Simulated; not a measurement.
# CaZrN2: one candidate of a structure search, part 2 of 3

The task: take a trial cell of CaZrN2 to zero force and stress.

DFT PBE, scalar-relativistic, plane waves, PAW. Earlier steps stand in the parts before.

### 3 Rough relaxation on the coarse mesh

File input.yaml:

```yaml
crystal:
  lattice:
    - [3.34560253, 0.0, 0.0]
    - [0.0, 3.34560253, 0.0]
    - [0.0, 0.0, 6.20973581]
  atoms:
    - { symbol: Ca, position: [0.0, 0.0, 0.51944052] }
    - { symbol: Zr, position: [0.5, 0.5, 0.13042167] }
    - { symbol: "N", position: [0.5, 0.0, 0.72400402] }
    - { symbol: "N", position: [0.0, 0.5, 0.72400402] }
basis:
  ecutwfc: 420
kpoints:
  mp_grid: { grid: [6, 6, 4] }
hamiltonian:
  xc: pbe
scf:
  occupations: { method: gaussian, width: 0.1 }
  lower_state_search: "off"
output:
  forces: true
  stress: true
  eigenvalues: true
relax:
  adjacent_minimum: "off"
  f_tol: 0.04
  max_steps: 70
  cell: { stress_tol: 0.4 }
```

The run is started by

```sh
$ dft run input.yaml --threads 1 --pin off --max-ram 2560MiB --backend cpu --events-out ev --progress --plain --runs-dir out
```

The log of the run:

```text
Warning: RAYON_NUM_THREADS=1 ignored (pool sized by the plan → 1); use --threads N
Engine: dft, x86_64-unknown-linux-gnu
Pseudopotentials: kind: paw
Pseudopotential: Ca, paw, valence charge 10, recommended cutoff 420 eV (normal), Ca.paw
Pseudopotential: Zr, paw, valence charge 12, recommended cutoff 420 eV (normal), Zr.paw
Pseudopotential: N, paw, valence charge 5, recommended cutoff 420 eV (normal), N.paw
Functional definition: PBE
  parameter kappa = 0.804
  parameter beta = 0.06672455060314922
  exchange = pbe_x(kappa = kappa, mu = beta*pi^2/3)
  correlation = pbe_c(beta = beta)
Crystal: 4 atoms, lattice volume = 69.506 Å³
Basis set: ecut = 420 eV, 1365 PW (Γ), exchange–correlation on 48×48×90 points (8 copies of the dense FFT grid, shifted against one another)
Bands: 20, of which v1, the nominal top of the filled ones, is band 16 counted from 1 (15 counted from 0)
Symmetry: 8 space group operations
Space group: P4mm (ITA 99), of the structure as read, at distance tolerance 4.1e-5 Å
k-points: 30 of 144 (time reversal used)
Non-local potential: Ca, projectors of the file, l = 0: 3, l = 1: 2, l = 2: 2
Non-local potential: Zr, projectors of the file, l = 0: 3, l = 1: 2, l = 2: 2, l = 3: 2
Non-local potential: N, projectors of the file, l = 0: 2, l = 1: 2, l = 2: 1
PAW form: soft (Blöchl's): semilocal exchange-correlation on the pseudo side does not see the compensation charge
PAW one-centre angular grid: Ca, 110 points (default); XC on 64 Gauss nodes
PAW one-centre angular grid: Zr, 590 points (default); XC on 64 Gauss nodes
PAW one-centre angular grid: N, 110 points (default); XC on 64 Gauss nodes
Initial density: superposition of atomic densities (neutral atoms: chi_scale 0, normalization atom), corrected by the library's trained network
Initial wavefunctions: pseudopotential atomic-orbital guess
Functional: x = pbe(κ = 0.804, μ = 0.2195149727645171), c = pbe(β = 0.06672455060314922)
SCF iter   1: F=—  HF=-6762.011984 eV  |F-HF|=—  |Δ(HF+E_count)|=         —  Δρ=7.34e-3  dr2=7.74e-2  ethr=1.77e-3  ⟨swp⟩=5.2  Hψ=2954  notcnv=0
preconditioner: auto → Kerker (q_TF=auto, 2.397 Å⁻¹)  [metal: Δε(μ)=0.079 eV  Ē_g=9.626 eV  σ=0.100 eV  W_gap=0.38  n_scr=16 (ndim 8)  ℏωp=20.9 eV  f_vac=0.000  D(μ)=4.86/eV (n_scr^D=46)]
SCF iter   2: F=—  HF=-6762.007759 eV  |F-HF|=—  |Δ(HF+E_count)|=   4.23e-3  Δρ=3.21e-3  dr2=1.76e-2  ethr=2.42e-4  ⟨swp⟩=1.0  Hψ=840  notcnv=0
SCF iter   3: F=—  HF=-6762.006487 eV  |F-HF|=—  |Δ(HF+E_count)|=   1.27e-3  Δρ=9.78e-4  dr2=1.87e-3  ethr=5.48e-5  ⟨swp⟩=2.0  Hψ=732  notcnv=0
SCF iter   4: F=—  HF=-6762.006337 eV  |F-HF|=—  |Δ(HF+E_count)|=   1.50e-4  Δρ=3.17e-4  dr2=1.44e-4  ethr=5.84e-6  ⟨swp⟩=2.0  Hψ=755  notcnv=0
SCF iter   5: F=—  HF=-6762.006351 eV  |F-HF|=—  |Δ(HF+E_count)|=   1.43e-5  Δρ=9.97e-5  dr2=1.03e-5  ethr=4.49e-7  ⟨swp⟩=2.0  Hψ=734  notcnv=0
SCF iter   6: F=—  HF=-6762.006374 eV  |F-HF|=—  |Δ(HF+E_count)|=   2.32e-5  Δρ=2.33e-5  dr2=5.19e-7  ethr=3.23e-8  ⟨swp⟩=2.6  Hψ=904  notcnv=0
SCF iter   7: F=-6762.006375 eV  HF=-6762.006375 eV  |F-HF|=9.59e-9  |Δ(HF+E_count)|=   3.62e-7  Δρ=7.01e-6  dr2=6.00e-8  ethr=3.13e-10  ⟨swp⟩=4.3  Hψ=2302  notcnv=0
SCF 1 converged in 7 iterations: F = -6762.006375 eV  dr2 = 6.00e-8
relax step   1: F+E_penalty+E_count = -6762.00637454 eV  Δ(F+E_penalty+E_count) = +0.000e0 eV  max|allowed force component| = 4.529e0 eV/Å  Δτ_max = 0.0000 Å  P = +4.090 GPa  Ω = 69.506 Å³  (7 SCF iters, dr2 threshold 1.00e-7 eV, accepted)
Crystal: 4 atoms, lattice volume = 69.025 Å³
Basis set: ecut = 420 eV, 1341 PW (Γ), exchange–correlation on 48×48×90 points (8 copies of the dense FFT grid, shifted against one another)
Initial density: handed on by an earlier stage of this run
Initial wavefunctions: those handed on with the density
iter 1 solved again at ethr=2.33e-3 eV; its pass at ethr=3.10e-3 eV (dr2=7.46e-1 eV) is discarded
SCF iter   1: F=—  HF=-6763.940550 eV  |F-HF|=—  |Δ(HF+E_count)|=         —  Δρ=2.70e-2  dr2=7.60e-1  ethr=2.33e-3  ⟨swp⟩=1.0  Hψ=3756  notcnv=0
preconditioner: auto → Kerker (q_TF=auto, 2.400 Å⁻¹)  [metal: Δε(μ)=0.022 eV  Ē_g=9.856 eV  σ=0.100 eV  W_gap=0.13  n_scr=16 (ndim 8)  ℏωp=21.0 eV  f_vac=0.000  D(μ)=3.27/eV (n_scr^D=36)]
SCF iter   2: F=—  HF=-6763.861413 eV  |F-HF|=—  |Δ(HF+E_count)|=   7.91e-2  Δρ=1.29e-2  dr2=1.83e-1  ethr=2.33e-3  ⟨swp⟩=1.7  Hψ=637  notcnv=0
SCF iter   3: F=—  HF=-6763.837524 eV  |F-HF|=—  |Δ(HF+E_count)|=   2.39e-2  Δρ=4.01e-3  dr2=2.06e-2  ethr=5.70e-4  ⟨swp⟩=2.7  Hψ=953  notcnv=0
SCF iter   4: F=—  HF=-6763.836481 eV  |F-HF|=—  |Δ(HF+E_count)|=   1.04e-3  Δρ=2.09e-3  dr2=9.50e-3  ethr=6.43e-5  ⟨swp⟩=1.3  Hψ=792  notcnv=0
SCF iter   5: F=—  HF=-6763.835966 eV  |F-HF|=—  |Δ(HF+E_count)|=   5.15e-4  Δρ=8.25e-4  dr2=1.53e-3  ethr=2.97e-5  ⟨swp⟩=1.0  Hψ=607  notcnv=0
SCF iter   6: F=—  HF=-6763.835876 eV  |F-HF|=—  |Δ(HF+E_count)|=   8.98e-5  Δρ=1.33e-4  dr2=3.22e-5  ethr=4.77e-6  ⟨swp⟩=1.0  Hψ=607  notcnv=0
SCF iter   7: F=—  HF=-6763.835906 eV  |F-HF|=—  |Δ(HF+E_count)|=   3.04e-5  Δρ=2.98e-5  dr2=7.89e-7  ethr=1.00e-7  ⟨swp⟩=1.2  Hψ=622  notcnv=0
SCF iter   8: F=-6763.835907 eV  HF=-6763.835907 eV  |F-HF|=6.77e-9  |Δ(HF+E_count)|=   2.27e-7  Δρ=8.72e-6  dr2=6.52e-8  ethr=1.25e-9  ⟨swp⟩=5.1  Hψ=2383  notcnv=0
SCF 2 converged in 8 iterations: F = -6763.835907 eV  dr2 = 6.52e-8
relax step   2: F+E_penalty+E_count = -6763.83590667 eV  Δ(F+E_penalty+E_count) = -1.830e0 eV  max|allowed force component| = 5.505e0 eV/Å  Δτ_max = 0.1947 Å  P = -1.143 GPa  Ω = 69.025 Å³  energy of the carried Pulay correction = +7.690e-4 eV  (8 SCF iters, dr2 threshold 4.00e-7 eV, accepted)
Crystal: 4 atoms, lattice volume = 68.294 Å³
SCF iter   1: F=—  HF=-6765.888475 eV  |F-HF|=—  |Δ(HF+E_count)|=         —  Δρ=3.41e-2  dr2=1.82e0  ethr=3.10e-3  ⟨swp⟩=6.6  Hψ=2779  notcnv=0
preconditioner: auto → Kerker (q_TF=auto, 2.404 Å⁻¹)  [metal: Δε(μ)=0.025 eV  Ē_g=10.316 eV  σ=0.100 eV  W_gap=0.14  n_scr=16 (ndim 8)  ℏωp=21.1 eV  f_vac=0.000  D(μ)=3.78/eV (n_scr^D=38)]
SCF iter   2: F=—  HF=-6765.754038 eV  |F-HF|=—  |Δ(HF+E_count)|=   1.34e-1  Δρ=1.55e-2  dr2=4.07e-1  ethr=3.10e-3  ⟨swp⟩=1.4  Hψ=851  notcnv=0  defer=2
SCF iter   3: F=—  HF=-6765.709308 eV  |F-HF|=—  |Δ(HF+E_count)|=   4.47e-2  Δρ=3.55e-3  dr2=3.14e-2  ethr=1.27e-3  ⟨swp⟩=2.0  Hψ=684  notcnv=0  defer=3
SCF iter   4: F=—  HF=-6765.705832 eV  |F-HF|=—  |Δ(HF+E_count)|=   3.48e-3  Δρ=1.02e-3  dr2=1.03e-3  ethr=9.81e-5  ⟨swp⟩=1.1  Hψ=739  notcnv=0  defer=3
SCF iter   5: F=—  HF=-6765.705802 eV  |F-HF|=—  |Δ(HF+E_count)|=   3.04e-5  Δρ=2.89e-4  dr2=7.23e-5  ethr=3.20e-6  ⟨swp⟩=2.4  Hψ=909  notcnv=0  defer=3
SCF iter   6: F=—  HF=-6765.705885 eV  |F-HF|=—  |Δ(HF+E_count)|=   8.34e-5  Δρ=8.50e-5  dr2=7.45e-6  ethr=2.26e-7  ⟨swp⟩=2.1  Hψ=830  notcnv=0  defer=3
SCF iter   7: F=-6765.705885 eV  HF=-6765.705885 eV  |F-HF|=1.27e-8  |Δ(HF+E_count)|=   3.96e-7  Δρ=1.75e-5  dr2=3.18e-7  ethr=1.25e-9  ⟨swp⟩=3.5  Hψ=2490  notcnv=0
SCF 3 converged in 7 iterations: F = -6765.705885 eV  dr2 = 3.18e-7
relax step   3: F+E_penalty+E_count = -6765.70588543 eV  Δ(F+E_penalty+E_count) = -1.870e0 eV  max|allowed force component| = 6.027e0 eV/Å  Δτ_max = 0.1950 Å  P = -2.950 GPa  Ω = 68.294 Å³  energy of the carried Pulay correction = +1.948e-3 eV  (7 SCF iters, dr2 threshold 4.00e-7 eV, accepted)
[... from here on, the SCF cycles and remarks between the steps are left out ...]
relax step   4: F+E_penalty+E_count = -6767.40532978 eV  Δ(F+E_penalty+E_count) = -1.699e0 eV  max|allowed force component| = 5.102e0 eV/Å  Δτ_max = 0.1949 Å  P = -0.167 GPa  Ω = 67.818 Å³  energy of the carried Pulay correction = +2.724e-3 eV  (8 SCF iters, dr2 threshold 4.00e-7 eV, accepted)
relax step   5: F+E_penalty+E_count = -6768.74531995 eV  Δ(F+E_penalty+E_count) = -1.340e0 eV  max|allowed force component| = 3.268e0 eV/Å  Δτ_max = 0.1950 Å  P = +6.516 GPa  Ω = 68.174 Å³  energy of the carried Pulay correction = +2.144e-3 eV  (8 SCF iters, dr2 threshold 4.00e-7 eV, accepted)
relax step   6: F+E_penalty+E_count = -6769.64903871 eV  Δ(F+E_penalty+E_count) = -9.037e-1 eV  max|allowed force component| = 1.030e0 eV/Å  Δτ_max = 0.1981 Å  P = +10.534 GPa  Ω = 72.318 Å³  energy of the carried Pulay correction = -4.394e-3 eV  (9 SCF iters, dr2 threshold 4.00e-7 eV, accepted)
relax step   7: F+E_penalty+E_count = -6770.32157162 eV  Δ(F+E_penalty+E_count) = -6.725e-1 eV  max|allowed force component| = 1.194e0 eV/Å  Δτ_max = 0.0947 Å  P = +3.882 GPa  Ω = 78.878 Å³  energy of the carried Pulay correction = -1.400e-2 eV  (8 SCF iters, dr2 threshold 4.00e-7 eV, accepted)
relax step   8: F+E_penalty+E_count = -6770.84758531 eV  Δ(F+E_penalty+E_count) = -5.260e-1 eV  max|allowed force component| = 5.550e-1 eV/Å  Δτ_max = 0.1654 Å  P = +2.631 GPa  Ω = 84.559 Å³  energy of the carried Pulay correction = -2.166e-2 eV  (9 SCF iters, dr2 threshold 4.00e-7 eV, accepted)
relax step   9: F+E_penalty+E_count = -6771.02467208 eV  Δ(F+E_penalty+E_count) = -1.771e-1 eV  max|allowed force component| = 3.211e-1 eV/Å  Δτ_max = 0.0964 Å  P = -1.061 GPa  Ω = 86.996 Å³  energy of the carried Pulay correction = -2.478e-2 eV  (9 SCF iters, dr2 threshold 4.00e-7 eV, accepted)
relax step  10: F+E_penalty+E_count = -6771.09858135 eV  Δ(F+E_penalty+E_count) = -7.391e-2 eV  max|allowed force component| = 4.337e-1 eV/Å  Δτ_max = 0.0110 Å  P = -1.767 GPa  Ω = 83.903 Å³  energy of the carried Pulay correction = -2.081e-2 eV  (9 SCF iters, dr2 threshold 4.00e-7 eV, accepted)
relax step  11: F+E_penalty+E_count = -6771.20199120 eV  Δ(F+E_penalty+E_count) = -1.034e-1 eV  max|allowed force component| = 9.617e-2 eV/Å  Δτ_max = 0.0151 Å  P = -1.433 GPa  Ω = 80.453 Å³  energy of the carried Pulay correction = -1.618e-2 eV  (8 SCF iters, dr2 threshold 4.00e-7 eV, accepted)
relax step  12: F+E_penalty+E_count = -6771.31392601 eV  Δ(F+E_penalty+E_count) = -1.119e-1 eV  max|allowed force component| = 3.331e-1 eV/Å  Δτ_max = 0.0378 Å  P = -0.750 GPa  Ω = 75.899 Å³  energy of the carried Pulay correction = -9.745e-3 eV  (7 SCF iters, dr2 threshold 4.00e-7 eV, accepted)
relax step  13: F+E_penalty+E_count = -6771.45500651 eV  Δ(F+E_penalty+E_count) = -1.411e-1 eV  max|allowed force component| = 5.308e-1 eV/Å  Δτ_max = 0.0591 Å  P = -0.736 GPa  Ω = 71.412 Å³  energy of the carried Pulay correction = -2.998e-3 eV  (7 SCF iters, dr2 threshold 4.00e-7 eV, accepted)
relax step  14: F+E_penalty+E_count = -6771.60351814 eV  Δ(F+E_penalty+E_count) = -1.485e-1 eV  max|allowed force component| = 8.023e-1 eV/Å  Δτ_max = 0.0658 Å  P = -0.108 GPa  Ω = 66.739 Å³  energy of the carried Pulay correction = +4.501e-3 eV  (6 SCF iters, dr2 threshold 4.00e-7 eV, accepted)
relax step  15: F+E_penalty+E_count = -6771.77939657 eV  Δ(F+E_penalty+E_count) = -1.759e-1 eV  max|allowed force component| = 7.921e-1 eV/Å  Δτ_max = 0.1454 Å  P = +0.075 GPa  Ω = 61.844 Å³  energy of the carried Pulay correction = +1.293e-2 eV  (7 SCF iters, dr2 threshold 4.00e-7 eV, accepted)
relax step  16: F+E_penalty+E_count = -6771.90103309 eV  Δ(F+E_penalty+E_count) = -1.216e-1 eV  max|allowed force component| = 3.196e-1 eV/Å  Δτ_max = 0.2000 Å  P = +1.166 GPa  Ω = 58.498 Å³  energy of the carried Pulay correction = +1.906e-2 eV  (7 SCF iters, dr2 threshold 4.00e-7 eV, accepted)
relax step  17: F+E_penalty+E_count = -6771.91033439 eV  Δ(F+E_penalty+E_count) = -9.301e-3 eV  max|allowed force component| = 4.409e-1 eV/Å  Δτ_max = 0.1509 Å  P = +2.130 GPa  Ω = 54.402 Å³  energy of the carried Pulay correction = +2.702e-2 eV  (6 SCF iters, dr2 threshold 4.00e-7 eV, accepted)
relax step  18: F+E_penalty+E_count = -6771.45685551 eV  Δ(F+E_penalty+E_count) = +4.535e-1 eV  max|allowed force component| = 1.724e0 eV/Å  Δτ_max = 0.1445 Å  P = -18.095 GPa  Ω = 62.876 Å³  energy of the carried Pulay correction = +1.110e-2 eV  (7 SCF iters, dr2 threshold 4.00e-7 eV, rejected (line search))
relax step  19: F+E_penalty+E_count = -6771.94817161 eV  Δ(F+E_penalty+E_count) = -3.784e-2 eV  max|allowed force component| = 1.377e-2 eV/Å  Δτ_max = 0.0437 Å  P = +0.811 GPa  Ω = 55.350 Å³  energy of the carried Pulay correction = +2.513e-2 eV  (8 SCF iters, accepted)
relax step  20: F+E_penalty+E_count = -6771.94907688 eV  Δ(F+E_penalty+E_count) = -9.053e-4 eV  max|allowed force component| = 1.145e-2 eV/Å  Δτ_max = 0.0278 Å  P = -0.004 GPa  Ω = 56.048 Å³  energy of the carried Pulay correction = +2.376e-2 eV  (6 SCF iters, dr2 threshold 4.00e-7 eV, accepted)
relax step  21: F+E_penalty+E_count = -6772.26803984 eV  Δ(F+E_penalty+E_count) = -3.190e-1 eV  max|allowed force component| = 4.756e-2 eV/Å  Δτ_max = 0.0000 Å  P = +4.707 GPa  Ω = 56.048 Å³  stress off target by 7.08e0 GPa  SCF on the basis re-selected at this cell (its energy is not comparable with the rows above)  (7 SCF iters)
relax step  22: F+E_penalty+E_count = -6772.30901597 eV  Δ(F+E_penalty+E_count) = -4.098e-2 eV  max|allowed force component| = 7.741e-2 eV/Å  Δτ_max = 0.0683 Å  P = +1.104 GPa  Ω = 57.754 Å³  energy of the carried Pulay correction = -3.544e-3 eV  (6 SCF iters, dr2 threshold 4.00e-7 eV, accepted)
relax step  23: F+E_penalty+E_count = -6772.31032044 eV  Δ(F+E_penalty+E_count) = -1.304e-3 eV  max|allowed force component| = 2.841e-2 eV/Å  Δτ_max = 0.0039 Å  P = +0.140 GPa  Ω = 58.074 Å³  energy of the carried Pulay correction = -4.212e-3 eV  (6 SCF iters, dr2 threshold 4.00e-7 eV, accepted)
iter 1 solved again at ethr=9.88e-8 eV; its pass at ethr=3.10e-3 eV (dr2=3.16e-5 eV) is discarded
SCF iter   1: F=—  HF=-6772.315534 eV  |F-HF|=—  |Δ(HF+E_count)|=         —  Δρ=2.03e-4  dr2=4.14e-6  ethr=9.88e-8  ⟨swp⟩=3.0  Hψ=4837  notcnv=0
preconditioner: auto → Resta (q_TF=auto, 2.470 Å⁻¹)  ε∞=4.7  [insulator: Δε(μ)=0.120 eV  Ē_g=11.806 eV  σ=0.100 eV  W_gap=0.54  n_scr=18 (ndim 8)  ℏωp=22.9 eV  f_vac=0.000  D(μ)=0.80/eV (n_scr^D=4)  ε∞_Penn≈4.7]
SCF iter   2: F=—  HF=-6772.315576 eV  |F-HF|=—  |Δ(HF+E_count)|=   4.20e-5  Δρ=1.00e-4  dr2=6.55e-7  ethr=1.29e-8  ⟨swp⟩=2.0  Hψ=840  notcnv=0
SCF iter   3: F=—  HF=-6772.315580 eV  |F-HF|=—  |Δ(HF+E_count)|=   3.93e-6  Δρ=1.69e-5  dr2=2.42e-8  ethr=2.05e-9  ⟨swp⟩=2.0  Hψ=841  notcnv=0
iter 4 did not close the SCF: its close was put off for the readings that it lacked (scf_convergence_deferred on its scf_iter line)
SCF iter   4: F=-6772.315580 eV  HF=-6772.315580 eV  |F-HF|=1.55e-10  |Δ(HF+E_count)|=   1.03e-7  Δρ=8.80e-7  dr2=1.55e-10  ethr=7.57e-11  ⟨swp⟩=2.0  Hψ=849  notcnv=0
iter 5 did not close the SCF: its close was put off for the readings that it lacked (scf_convergence_deferred on its scf_iter line)
SCF iter   5: F=-6772.315580 eV  HF=-6772.315580 eV  |F-HF|=2.73e-12  |Δ(HF+E_count)|=  1.86e-10  Δρ=1.73e-7  dr2=1.34e-11  ethr=1.00e-12  ⟨swp⟩=2.3  Hψ=1001  notcnv=0
SCF iter   6: F=-6772.315580 eV  HF=-6772.315580 eV  |F-HF|=9.09e-13  |Δ(HF+E_count)|=  8.19e-12  Δρ=2.95e-8  dr2=6.09e-13  ethr=1.00e-12  ⟨swp⟩=1.6  Hψ=1380  notcnv=0
SCF 24 converged in 6 iterations: F = -6772.315580 eV  dr2 = 6.09e-13
relax step  24: F+E_penalty+E_count = -6772.31557985 eV  Δ(F+E_penalty+E_count) = -5.259e-3 eV  max|allowed force component| = 2.734e-2 eV/Å  Δτ_max = 0.0000 Å  P = +0.268 GPa  Ω = 58.074 Å³  stress off target by 3.41e-1 GPa  SCF on the basis re-selected at this cell (its energy is not comparable with the rows above)  (6 SCF iters)
basis re-selected at this cell: Δ(F+E_penalty+E_count) = -5.259e-3 eV, ΔP = +0.128 GPa vs the last step (what re-selecting the basis moved, of the pressure what is left beyond the Pulay correction that the steps carried, after the strain that the cell walked since its last selection, with what the two solves' SCF thresholds leave and, on support functions, any second-order correction that the steps lacked; it is no measure of the basis error at this ecutwfc). This SCF's stress stands 3.41e-1 GPa from its target on what of the cell is left free (relax.cell.stress_tol is 4.00e-1 GPa) and its largest allowed force component is 2.73e-2 eV/Å (relax.f_tol is 4.00e-2 eV/Å): within both
SCF converged after 6 iterations
Free energy (F): -6772.315580 eV
Harris-Foulkes:  -6772.315580 eV  (|F-HF|=9.09e-13)
Internal energy: -6772.311585 eV  (E = F + TS)
E sigma→0 (E₀):  -6772.313582 eV
Entropy (-TS):   -0.003995 eV (-0.999 meV/atom)
Fermi energy:    10.957370 eV
--- Per-component energies (eV) ---
  E_band       = -182.826264
  E_kinetic    = 873.676451
  E_local      = -1609.363704  (includes V_loc(G=0)·N_el)
  E_nonlocal   = 233.456250
  E_hartree    = 509.229750
  E_xc         = -421.324688
  E_vxc        = -517.827199  (∫ρ·V_xc dr)
  E_paw        = -4065.429551  (= ΣΔE_a)
  E_vpaw       = -181.227781  (= ΣTr[D̂ρ^β])
  E_aug_tail   = 0.000209  (compensation charges beyond the density's cutoff)
  E_ewald      = -2292.556302
  E_smearing   = -0.003995  (= −TS)
  E_closure    = 0.000000  (closes the sum)
  Σ components = -6772.315580   (vs F -6772.315580, Δ=0.00e0)
--- Forces (eV/Å), atoms counted from 1 ---
  atom   1  Ca     0.00000000     0.00000000     0.00562626
  atom   2  Zr    -0.00000000     0.00000000     0.02734372
  atom   3  N      0.00000000     0.00000000    -0.01648523
  atom   4  N     -0.00000000    -0.00000000    -0.01648523
  max |Σ_I F_I| component: 4.79e-7 eV/Å
--- Stress (GPa, compression-positive) ---
        0.340924      -0.000000      -0.000000
       -0.000000       0.340924       0.000000
       -0.000000       0.000000       0.120715
  P = ⅓ Tr σ = 0.2675 GPa (2.675 kbar)
--- Band table (eV; the first three rows and the last of 30) ---
  k-point 0: bands = ["-37.5982", "-28.0337", "-15.7103", "-15.6551", "-15.6551", "-9.1359", "-9.1359", "-9.0319", "-2.4946", "-1.8290", "7.9572", "8.7094", "8.7094", "10.1360", "10.7151", "10.7151", "11.5040", "12.2501", "14.5337", "14.5337"]
  k-point 1: bands = ["-37.5850", "-28.0173", "-15.8742", "-15.6352", "-15.6352", "-9.2422", "-9.1160", "-9.1160", "-2.1766", "-1.6698", "7.4612", "8.4186", "8.4186", "9.0273", "10.3478", "10.3478", "12.6572", "12.6758", "14.2200", "14.2200"]
  k-point 2: bands = ["-37.5719", "-28.0007", "-16.0334", "-15.6152", "-15.6152", "-9.4412", "-9.0960", "-9.0960", "-1.8466", "-1.4978", "6.8001", "8.1388", "8.1399", "8.1399", "9.9966", "9.9966", "13.2190", "14.0394", "14.0394", "15.6374"]
  k-point 29: bands = ["-37.5670", "-27.9930", "-16.0178", "-15.7255", "-15.7255", "-9.3655", "-9.2094", "-9.2094", "-0.8426", "-0.8426", "7.4254", "7.5229", "7.8402", "7.9024", "7.9024", "11.1808", "13.0182", "14.4121", "14.4121", "14.9916"]
--- Relaxed structure (22 steps of the walk, 21 accepted, 2 SCFs on fresh bases) ---
  F+E_penalty+E_count = -6772.31557985 eV   max|allowed force component| = 2.734e-2 eV/Å   (the final SCF, on the basis selected at the relaxed cell)
  cell:  # Å, volume = 58.0739 Å³
    - [4.150582130891278, 0.0, 7.443910941986742e-33]
    - [3.134278291362839e-34, 4.150582130891278, 0.0]
    - [1.381656067282622e-32, 0.0, 3.37103489903335]
  atoms:
    - { symbol: Ca, position: [6.725778946963119e-34, 0.0, 0.4807823037524055] }
    - { symbol: Zr, position: [0.5, 0.5, -0.021984834489425294] }
    - { symbol: N, position: [0.5, 0.0, 0.81953638036851] }
    - { symbol: N, position: [2.623526010505474e-33, 0.5, 0.81953638036851] }
```

Wall time 2.7 min (1 thread of Intel Xeon Platinum 8259CL at 2.50GHz (Skylake/Cascade Lake), shared host); peak memory 0.44 GiB.

Relaxation path:

| step | energy from step 1 (eV/cell) | largest force component (eV/Å) | pressure (GPa) | volume (Å³) |
| --- | --- | --- | --- | --- |
| 1 | 0.0000 | 4.5288 | 4.09 | 69.51 |
| 2 | -1.8295 | 5.5052 | -1.14 | 69.03 |
| 3 | -3.6995 | 6.0271 | -2.95 | 68.29 |
| 4 | -5.3990 | 5.1023 | -0.17 | 67.82 |
| 5 | -6.7389 | 3.2679 | 6.52 | 68.17 |
| 6 | -7.6427 | 1.0299 | 10.53 | 72.32 |
| 7 | -8.3152 | 1.1939 | 3.88 | 78.88 |
| 8 | -8.8412 | 0.5550 | 2.63 | 84.56 |
| 9 | -9.0183 | 0.3211 | -1.06 | 87.00 |
| 10 | -9.0922 | 0.4337 | -1.77 | 83.90 |
| 11 | -9.1956 | 0.0962 | -1.43 | 80.45 |
| 12 | -9.3076 | 0.3331 | -0.75 | 75.90 |
| 13 | -9.4486 | 0.5308 | -0.74 | 71.41 |
| 14 | -9.5971 | 0.8023 | -0.11 | 66.74 |
| 15 | -9.7730 | 0.7921 | 0.08 | 61.84 |
| 16 | -9.8947 | 0.3196 | 1.17 | 58.50 |
| 17 | -9.9040 | 0.4409 | 2.13 | 54.40 |
| 18 | -9.4505 | 1.7237 | -18.10 | 62.88 |
| 19 | -9.9418 | 0.0138 | 0.81 | 55.35 |
| 20 | -9.9427 | 0.0115 | 0.00 | 56.05 |
| 21 | -10.2617 | 0.0476 | 4.71 | 56.05 |
| 22 | -10.3026 | 0.0774 | 1.10 | 57.75 |
| 23 | -10.3039 | 0.0284 | 0.14 | 58.07 |
| 24 | -10.3092 | 0.0273 | 0.27 | 58.07 |

Step 1 is the start. Steps 21, 24 each repeat the geometry before them on a plane-wave basis chosen anew, so the energy can jump there without any move. Step 18 was tried and not accepted.

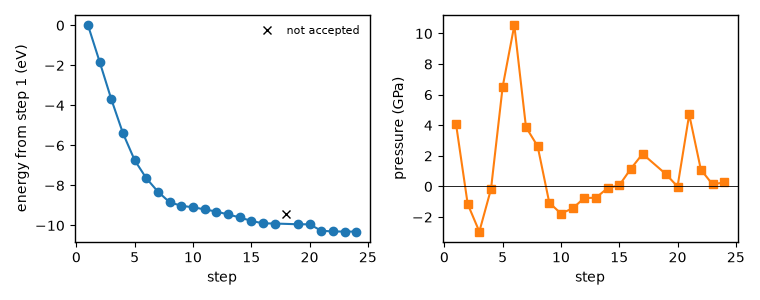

Energy and pressure along the relaxation.

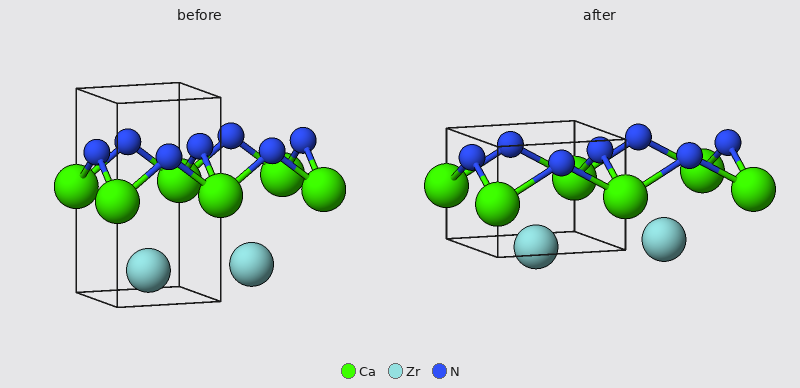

Before and after, at one scale.

|  | before | after | change |
| --- | --- | --- | --- |
| a (Å) | 3.346 | 4.151 | +24.1 % |
| b (Å) | 3.346 | 4.151 | +24.1 % |
| c (Å) | 6.210 | 3.371 | -45.7 % |
| volume (Å³/atom) | 17.38 | 14.52 | -16.4 % |
| shortest distance (Å) | 2.100 | 2.143 | +2.0 % |
| space group (0.01 Å) | P4mm | P4mm | same |

The run keeps the 8 symmetry operations of the start, so it could not have lowered the symmetry.

[end of part 2 of 3]
